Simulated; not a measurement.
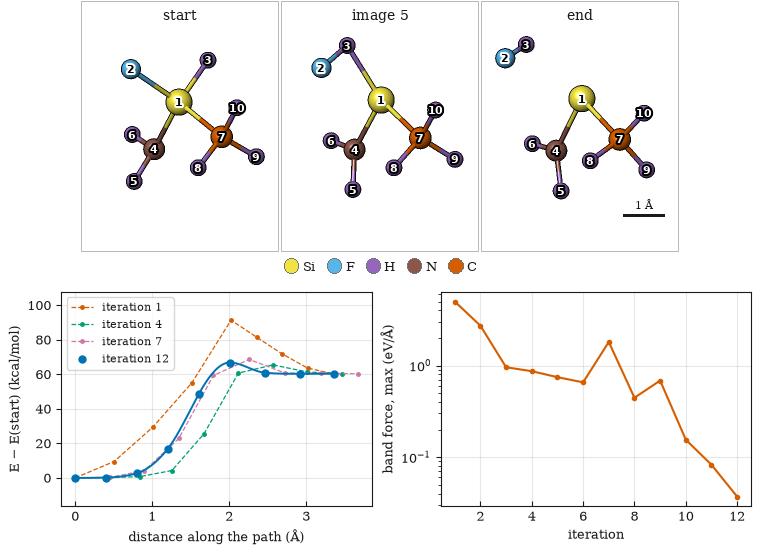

NEB run on CH$_{6}$FNSi. Images are numbered from 0 (start) to 8 (end). The plot follows the band through its iterations. Style: ball-and-stick. Shown from a free direction.

Theory: RKS PBE-D4/cc-pVDZ. Run with 7 movable images; climbing image; force threshold 0.05 eV/Å; iteration limit 60; starting path through a guess of the saddle point.

Q: Did the band converge, and can the barrier be trusted?

A: The result is final at these settings. The band converged in 12 iterations. The largest component of the band force went from 5 to 0.037 eV/Å. The climbing image converged on the top of the path. Its vibrational analysis gives one imaginary mode (891i cm⁻¹), as a transition state must have. The first iteration put the highest image at 91.4 kcal/mol. The highest point, image 5, lies 66.8 kcal/mol above the start and 6.5 kcal/mol above the end; the end is at +60.3 kcal/mol relative to the start.

Wall times: PBE-D4/cc-pVDZ vibrational analysis, 22 s; PBE-D4/cc-pVDZ path search (10 atoms), 54 s. They ran on 2 threads of AMD EPYC 9R45 (Zen 5). This isn't a like-for-like benchmark. The hosts were shared, so the times are rough. The program was a development build.
